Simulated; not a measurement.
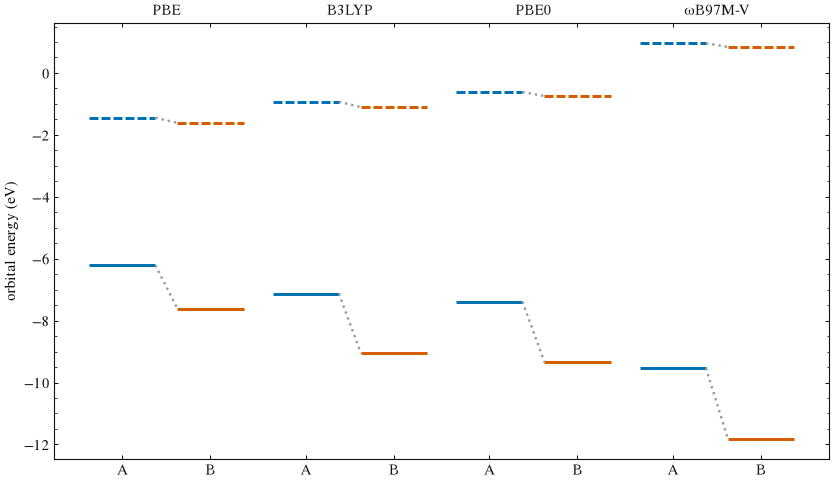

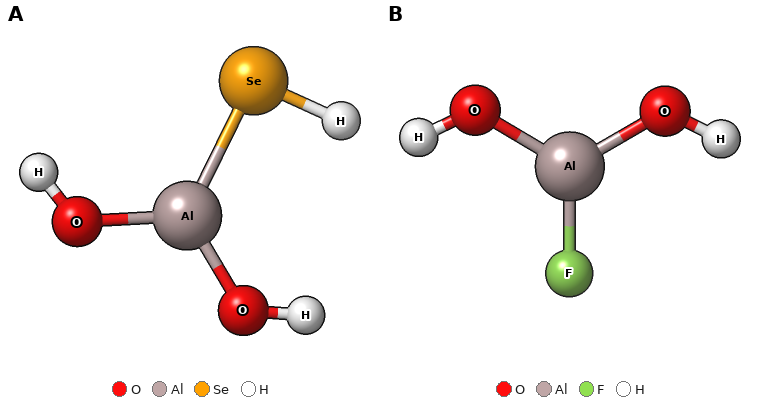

One change: A, AlH₃SeO₂ (SMILES [OH][Al]([OH])[SeH]), becomes B, AlH₂O₂F (SMILES [OH][Al]([OH])[F]). SeH on Al is replaced by F. HOMO (solid) and LUMO (dashed) computed in def2-TZVPP at PBE0-D4/def2-TZVP geometries, both minima by their frequencies, gas phase. Empty levels above zero depend strongly on the basis.

> What does the change do to HOMO and LUMO?

PBE: the HOMO falls by 1.40 eV, the LUMO falls by 0.17 eV, and the separation goes from 4.77 to 6.00 eV. B3LYP: the HOMO falls by 1.93 eV, the LUMO falls by 0.18 eV, and the separation goes from 6.20 to 7.95 eV. PBE0: the HOMO falls by 1.95 eV, the LUMO falls by 0.13 eV, and the separation goes from 6.77 to 8.59 eV. ωB97M-V: the HOMO falls by 2.30 eV, the LUMO falls by 0.12 eV, and the separation goes from 10.49 to 12.67 eV.

> Do the functionals agree on the effect?

They agree on the direction for both levels; the HOMO shift lies between −2.30 and −1.40 eV and the LUMO shift between −0.18 and −0.12 eV, while the separations themselves differ by up to 6.7 eV between functionals.
